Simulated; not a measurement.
# CH2BrNO: a ladder of functionals and wavefunction methods

Aim: compute CH2BrNO with functionals from several rungs and with coupled cluster. The yardstick is the atomisation energy at the CCSD(T) limit.

The runs use an electronic-structure code, Gaussian basis; functionals in def2-TZVPP, the program's frozen cores in correlated methods.

Levels to be run: LDA (SPW92), PBE-D4, revPBE-D4, BLYP-D4, r2SCAN-D4, B97M-V, PBE0-D4, B3LYP-D4, r2SCANh-D4, r2SCAN0-D4, HSE06-D4, BHLYP-D4, CAM-B3LYP-D4, LC-ωPBE, ωB97X-V, ωB97M-V, B2PLYP, PBE-QIDH; CCSD(T)/def2-SVP; CCSD(T)/def2-TZVPP; MP2/def2-QZVPP; extrapolation to the limit; RPA on PBE.

### 1 The relaxed structure

The geometry comes from an earlier relaxation with PBE0-D4 in a triple-zeta def2 set; it is a stationary point.

6 atoms, charge 0, spin multiplicity 1.

Atoms are counted from 1 here; the program's logs count them from 0.

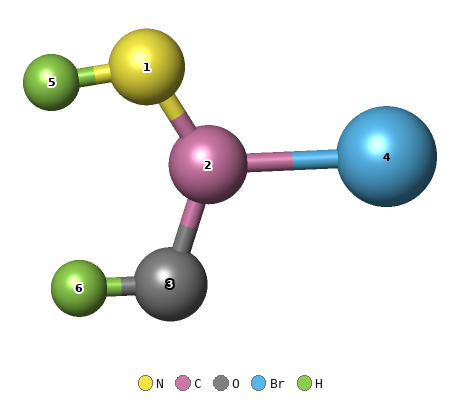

The geometry (nitrogen yellow, carbon pink, oxygen grey, bromine blue, hydrogen green); atoms are numbered from 1 in the order of the file.

### 2 LDA

This LDA is Slater exchange with PW92 correlation.

File in.yaml:

```yaml
crystal:
  periodic: [false, false, false]
  atoms:
    - {symbol: N, position_ang: [0.068919, 0.790275, -0.888393]}
    - {symbol: C, position_ang: [-0.294265, -0.166165, -0.172085]}
    - {symbol: O, position_ang: [0.204138, -0.645969, 0.976571]}
    - {symbol: Br, position_ang: [-1.790606, -1.206140, -0.670972]}
    - {symbol: H, position_ang: [0.884805, 1.278208, -0.522583]}
    - {symbol: H, position_ang: [0.969209, -0.114113, 1.231261]}
basis:
  gaussian: {orbitals: def2-TZVPP}
hamiltonian: {xc: lda}
output: {orbitals: {seedname: orbitals}}
```

Command:

```
$ dft run in.yaml --threads 2 --pin off --events-out ev --progress --plain --max-ram 4352MiB
```

The runs that follow: PBE-D4 (GGA); revPBE-D4 (GGA); BLYP-D4 (GGA); r2SCAN-D4 (meta-GGA); B97M-V (meta-GGA); PBE0-D4 (hybrid); B3LYP-D4 (hybrid); r2SCANh-D4 (hybrid); r2SCAN0-D4 (hybrid); HSE06-D4 (hybrid); BHLYP-D4 (hybrid); CAM-B3LYP-D4 (range-separated); LC-ωPBE (range-separated); ωB97X-V (range-separated); ωB97M-V (range-separated); B2PLYP (double hybrid); PBE-QIDH (double hybrid); CCSD(T) in def2-SVP; CCSD(T) in def2-TZVPP; MP2 in def2-QZVPP; RPA on PBE orbitals.

**Question.** What will the summary of the whole plan be? Wanted: atomisation energy, CCSD(T)/CBS; farthest beyond LDA; mean size of error, GGA; mean size of error, meta-GGA; mean size of error, hybrid; mean size of error, range-separated; mean size of error, double hybrid; gap, smallest and largest; T1 diagnostic.

As calculated:

| quantity | value |
| --- | --- |
| atomisation energy, CCSD(T)/CBS | 2170.9 kJ/mol |
| functionals within 21.7 kJ/mol (1.0 %) | r2SCAN-D4, B97M-V, PBE0-D4, B3LYP-D4, r2SCANh-D4, CAM-B3LYP-D4, LC-ωPBE, ωB97X-V, ωB97M-V |
| farthest beyond LDA | BHLYP-D4 (-137.2 kJ/mol) |
| mean size of error, GGA | 68.9 kJ/mol |
| mean size of error, meta-GGA | 6.9 kJ/mol |
| mean size of error, hybrid | 45.0 kJ/mol |
| mean size of error, range-separated | 6.2 kJ/mol |
| mean size of error, double hybrid | 25.1 kJ/mol |
| gap, smallest and largest | 5.33 eV (BLYP-D4), 12.86 eV (LC-ωPBE) |
| T1 diagnostic | 0.0112 |
| triples share of the correlation energy | 4.1 % |

**Reading.** LDA overbinds by 469.8 kJ/mol (22 %). PBE-D4 misses by +124.1 kJ/mol. Double hybrids carry the basis error of their MP2 part in triple zeta, and no dispersion term here, so their miss is partly the set-up's. The rungs range-separated, meta-GGA miss on average by less than the doubt on the reference (21.7 kJ/mol), so they tie; GGA functionals have the largest mean beyond LDA (68.9 kJ/mol). The reference freezes the cores and leaves out relativity and excitations past (T), and its outer-core shells are covered unevenly, so misses under about 21.7 kJ/mol can't be ranked. All levels share the lack of spin-orbit coupling, which lowers the free heavy atoms and so the true binding. Hartree-Fock recovers 61 % of the binding; the rest is correlation. CCSD(T) in def2-SVP is off by -168.8 kJ/mol, more than most functionals: a good method in a small basis is no reference. Orbital gaps span 5.3 to 12.9 eV; exact exchange widens them. Correlated methods include outer-core shells of Br, which these sets cover unevenly.

Time and hardware: 22 of the runs behind this (inputs of 6 atoms) took 0.85 to 52 s of wall time each (median 3.4 s), on 2 threads of Arm Neoverse V2. Of these: BLYP-D4/def2-TZVPP single point, 1.6 s; LC-wPBE/def2-TZVPP single point, 1.9 s; CAM-B3LYP-D4/def2-TZVPP single point, 2.5 s; r2SCAN-D4/def2-TZVPP single point, 3.9 s; B97M-V/def2-TZVPP single point, 7 s; CCSD(T)/def2-TZVPP single point, 52 s. This isn't a like-for-like benchmark. The hosts were shared, and the program was a development build.
